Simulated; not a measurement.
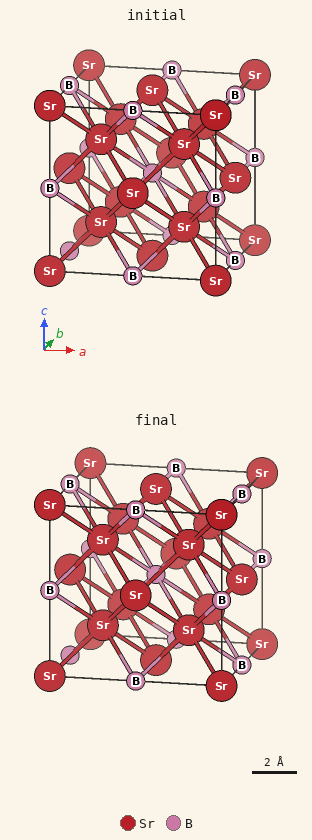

The structure of solid Sr3B (a generated structure, set up in Fm-3m) (coarse preliminary run) before (top) and after (bottom) a relaxation, at one scale.

The picture is a ball-and-stick view of the conventional cell (4 times the calculation's cell), seen slightly off an axis. Lengths and directions refer to the drawn axes.

The calculation used DFT PBE, scalar-relativistic, plane waves, PAW. Set-up: plane-wave cutoff 420 eV; k-point mesh 4 × 4 × 4; occupations gaussian; smearing width 0.1 eV; no spin polarisation; cell and atoms relaxed; force threshold 0.04 eV/Å; at most 70 steps.

### Summarise the run.

The energy falls by 88.4 meV per cell of the calculation in 2 accepted moves (3 points after the start). All forces vanish by symmetry, so only the cell relaxes. The pressure goes from 2.28 to 0.11 GPa. The SCF was repeated once at an unchanged geometry on a basis and grid sized afresh for the cell, which shifted the energy by 1.8 meV per cell of the calculation at most. The atoms keep their places relative to the cell (all moves are under 0.005 Å). The drawn cell changes as follows: a = b = c 7.795 → 8.068 Å (+3.5 %); the volume changes by +10.9 %. Near-neighbour distances that change, for instance: Sr–Sr 3.375 → 3.493 Å, B–Sr 3.375 → 3.493 Å. The space group stays Fm-3m (No. 225). Cost: 5.6 s on 1 thread of Arm Neoverse V2 (shared host), peak memory 0.34 GiB.
